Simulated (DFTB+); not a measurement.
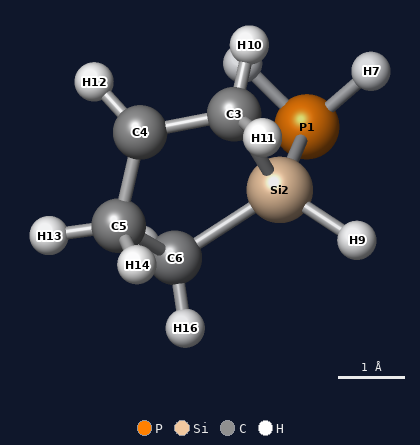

Figure 1. The input geometry (ball-and-stick view, seen at a tilt; atoms are numbered from 1 in the order of the input). Bond lengths as drawn: C–C 1.46 to 1.55 Å, C–H 1.08 to 1.10 Å, C–Si 1.91 to 1.95 Å, H–P 1.38 Å, H–Si 1.47 Å and P–Si 2.25 Å.

Energy and gradient calculation of C$_{4}$H$_{10}$PSi

- system: C$_{4}$H$_{10}$PSi, multiplicity 2
- method: GFN1-xTB, R-SCC, dispersion built in (DFTB+ 25.1)

The geometry comes from this level: GFN2-xTB.

Log:
```
|  DFTB+ development version (commit: a23bfb2)

Reading input file 'dftb_in.hsd'
Parser version: 14

--------------------------------------------------------------------------------

Processed input in HSD format written to 'dftb_pin.hsd'

Starting initialization...
--------------------------------------------------------------------------------
OpenMP threads:              1
Chosen random seed:          328663347
Current stacksize:           unlimited
Mode:                        Static calculation
Self consistent charges:     Yes
SCC-tolerance:                 0.100000E-04
Max. scc iterations:                    100
Shell resolved Hubbard:      Yes
Spin polarisation:           Yes
Nr. of up electrons:            18.000000
Nr. of down electrons:          17.000000
Periodic boundaries:         No
Electronic solver:           Relatively robust
Mixer:                       Broyden mixer
Mixing parameter:                  0.200000
Nr. of chrg. vec. in memory:            100
Max. SCC-cycles:                        100
tblite library version:      0.3.0
-> parametrization:          GFN1-xTB
-> repulsion:                Yes
-> dispersion:               Yes
-> halogen bonding:          Yes
-> electrostatics:           Yes
   -> isotropic:             Yes
   -> anisotropic:           No
   -> third-order:           Yes
Electronic temperature:              0.950045E-02 H      0.258520E+00 eV
Initial charges:             Set automatically (system chrg:   0.000E+00)
Included shells:             P:  s, p, d
                            Si:  s, p, d
                             C:  s, p
                             H:  s, s2
Spin coupling constants:     P   1(s)-1(s):   0.000000E+00
                             P   1(s)-2(p):   0.000000E+00
                             P   1(s)-3(d):   0.000000E+00
                             P   2(p)-1(s):   0.000000E+00
                             P   2(p)-2(p):   0.000000E+00
                             P   2(p)-3(d):   0.000000E+00
                             P   3(d)-1(s):   0.000000E+00
                             P   3(d)-2(p):   0.000000E+00
                             P   3(d)-3(d):   0.000000E+00
                             Si  1(s)-1(s):   0.000000E+00
                             Si  1(s)-2(p):   0.000000E+00
                             Si  1(s)-3(d):   0.000000E+00
                             Si  2(p)-1(s):   0.000000E+00
                             Si  2(p)-2(p):   0.000000E+00
                             Si  2(p)-3(d):   0.000000E+00
                             Si  3(d)-1(s):   0.000000E+00
                             Si  3(d)-2(p):   0.000000E+00
                             Si  3(d)-3(d):   0.000000E+00
                             C   1(s)-1(s):   0.000000E+00
                             C   1(s)-2(p):   0.000000E+00
                             C   2(p)-1(s):   0.000000E+00
                             C   2(p)-2(p):   0.000000E+00
                             H   1(s)-1(s):   0.000000E+00
                             H   1(s)-2(s):   0.000000E+00
                             H   2(s)-1(s):   0.000000E+00
                             H   2(s)-2(s):   0.000000E+00
Extra options:
                             Mulliken analysis
                             Force calculation
Force type                   original

--------------------------------------------------------------------------------

***  Geometry step: 0

 iSCC Total electronic   Diff electronic      SCC error
    1   -0.18464318E+02    0.00000000E+00    0.87246318E+00
    2   -0.18433264E+02   -0.18464318E+02    0.17708323E+00
    3   -0.18470368E+02    0.31053943E-01    0.52031521E-01
    4   -0.18473135E+02   -0.37104115E-01    0.17835345E-01
    5   -0.18473332E+02   -0.27675608E-02    0.44032852E-02
    6   -0.18473361E+02   -0.19657219E-03    0.18598551E-02
    7   -0.18473361E+02   -0.28946827E-04    0.80289101E-03
    8   -0.18473361E+02   -0.42874512E-06    0.33497843E-03
    9   -0.18473361E+02   -0.15691542E-06    0.17734970E-03
   10   -0.18473361E+02    0.13208396E-07    0.38248835E-04
   11   -0.18473361E+02   -0.29901067E-07    0.92199572E-05

Total Energy:                      -18.2601021400 H         -496.8827 eV
Extrapolated to 0K:                -18.2601021405 H         -496.8827 eV
Total Mermin free energy:          -18.2601021409 H         -496.8827 eV
Force related energy:              -18.2601021409 H         -496.8827 eV

--------------------------------------------------------------------------------
--------------------------------------------------------------------------------
SCC                                    +       0.02 ( 66.0%)       0.04 ( 72.9%)
--------------------------------------------------------------------------------
Missing                                +       0.01 ( 34.0%)       0.01 ( 27.1%)
Total                                  =       0.04 (100.0%)       0.05 (100.0%)
--------------------------------------------------------------------------------
```

The run was set up as follows.

The input (dftb_in.hsd):
```
Geometry = xyzFormat {
  <<< "input.xyz"
}

Hamiltonian = xTB {
  Method = "GFN1-xTB"
  Filling = MethfesselPaxton {
    Temperature [Kelvin] = 3000
    Order = 2
  }
  SpinPolarisation = Colinear {
    UnpairedElectrons = 1
  }
  SpinConstants = {
    ShellResolvedSpin = No
    P = 0.0
    Si = 0.0
    C = 0.0
    H = 0.0
  }
}

Analysis = {
  PrintForces = Yes
}

Options = {
  WriteResultsTag = Yes
}

ParserOptions = {
  ParserVersion = 14
}
```

File input.xyz:
```
16

P     -1.203890    -2.446240     0.832430
Si    -0.097420    -0.502520     1.047340
C      1.419250    -0.223150    -0.147860
C      0.824050     0.605880    -1.198410
C     -0.127630     1.625770    -0.696660
C     -1.110330     0.922410     0.271080
H     -0.128300    -3.235010     1.196470
H     -0.928190    -2.595280    -0.516120
H      0.241990    -0.283280     2.462120
H      1.895350    -1.121700    -0.532810
H      2.164100     0.331800     0.428360
H      0.766930     0.257440    -2.214380
H     -0.656400     2.127790    -1.507510
H      0.413760     2.387670    -0.123890
H     -1.954290     0.522090    -0.293510
H     -1.518980     1.626340     0.993360
```

Launched with:
```bash
dftb+ > dftb.out
```

Key numbers:

- outcome: converged
- Mermin free energy: −18.260102 hartree
- basis functions: 54
- largest force: 0.853 eV/Å
- dipole moment: 0.67 D
- hardware: 1 thread of Intel Xeon (Sapphire Rapids), 192 GiB of memory available, shared host
- peak memory: 0.071 GiB

Remarks:

Settings noted for this run: electronic_temperature. These settings are looser than, or depart from, a standard set-up, so the numbers are not reference values for this system. Further notes kept with the run: no spin polarisation.

The DFTB+ run behind this (16 atoms in its input) needed 0.08 s on one thread of Intel Xeon Platinum 8488C (Sapphire Rapids). The machine was shared with other jobs.
